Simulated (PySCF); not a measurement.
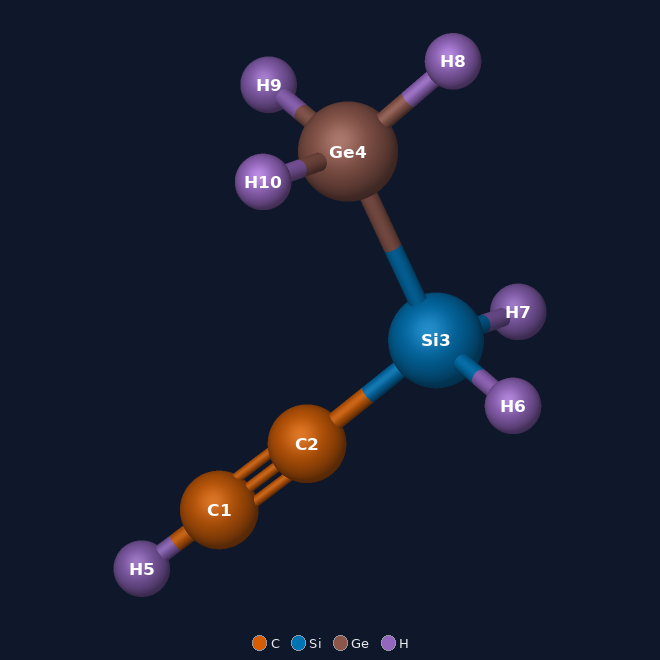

The computed structure is the end point of a PBE0-D3(BJ)/def2-SVP optimisation. No frequency run is at hand to confirm it as a minimum. Level of theory: delta-SCF UKS SCAN, pcX-2 on the ionised atom, pcseg-1 elsewhere, spin-free X2C (PySCF 2.14.0).

Give the core-electron binding energies (to vacuum; p and d levels without spin–orbit splitting) of C1 1s, C2 1s, Si3 1s, Si3 2p.

```
atom  level  binding energy (eV)
  C1     1s                290.4
  C2     1s                290.3
 Si3     1s               1846.7
 Si3     2p                107.1
```

The PySCF run behind this (10 atoms in its input) took 22 s of wall time on one thread (processor not recorded).
